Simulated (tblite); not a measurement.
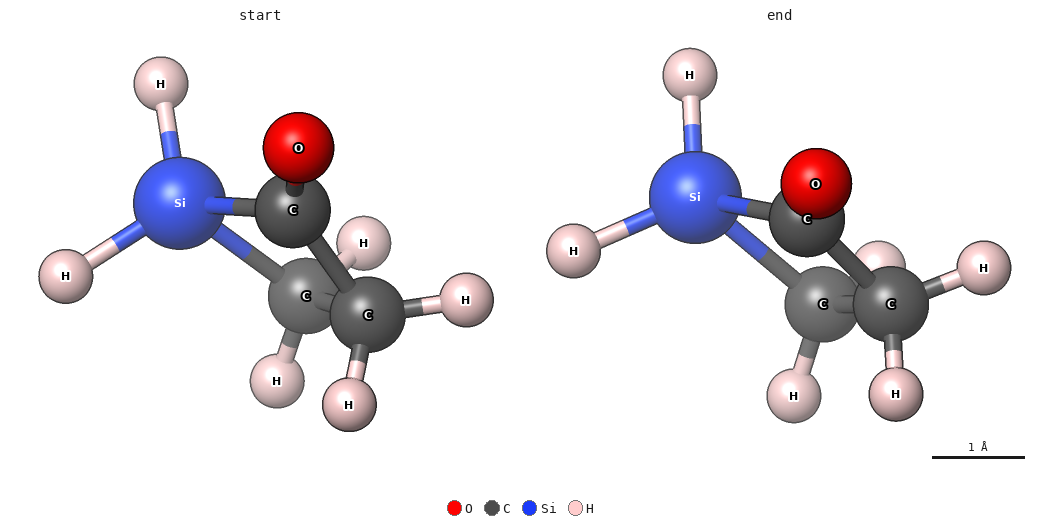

The structure of C₃H₆OSi before (left) and after (right) a relaxation, at one scale.

A ball-and-stick model, seen from a free direction.

All numbers below come from GFN2-xTB geometry optimisation, gas phase in tblite 0.8.0. 

Question: What changed between the two?

Answer: After 61 geometry steps the energy has fallen by 12.0 kcal/mol. The atom that moves furthest after the best rigid fit is the O atom (0.44 Å). By element the largest moves are O 0.44 Å, H 0.36 Å, C 0.14 Å, Si 0.14 Å. Among the contacts that change: C–Si 1.793 → 1.939 Å, C–Si 1.877 → 1.922 Å, H–Si 1.498 → 1.460 Å, C–C 1.578 → 1.543 Å. Bond angles that change, for instance: O–C–Si 128.0° → 137.8°, O–C–C 137.1° → 128.8°, C–C–C 93.5° → 99.1°.

Run time: the GFN2-xTB geometry optimisation behind this (11 atoms in its input) took 0.4 s of wall time on one thread of Arm Neoverse N1, with a peak memory of 0.18 GiB. The host was shared, so the time is rough.
